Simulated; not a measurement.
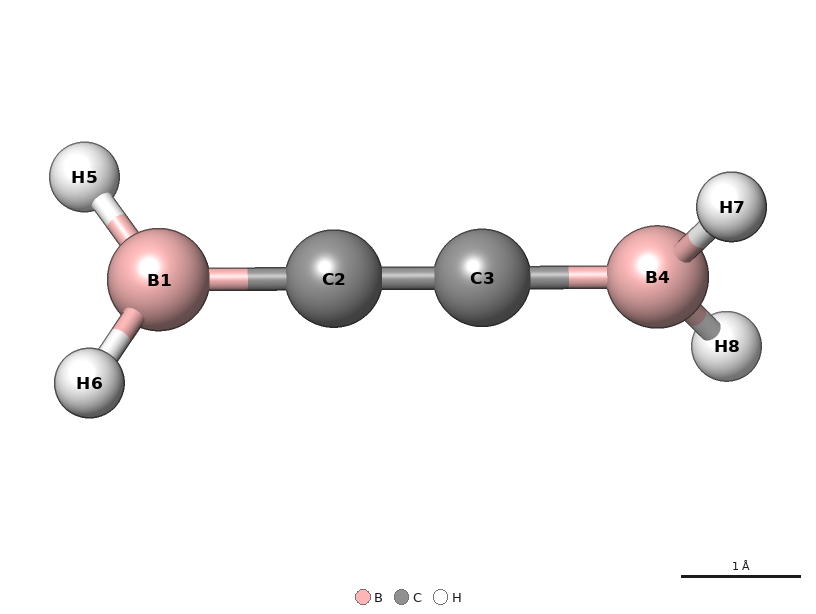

Numbered structure. The computed structure is the end point of a PBE-D4/def2-SVP optimisation. No frequency run is at hand to confirm it as a minimum.

Give the bond lengths.

| bond | length (Å) |
| --- | --- |
| B1–C2 | 1.484 |
| B1–H5 | 1.216 |
| B1–H6 | 1.216 |
| C2–C3 | 1.256 |
| C3–B4 | 1.484 |
| B4–H7 | 1.216 |
| B4–H8 | 1.216 |

The run behind this (8 atoms in its input) took 6 s of wall time on 2 threads of Arm Neoverse V2. The host was shared, and the program was a development build.
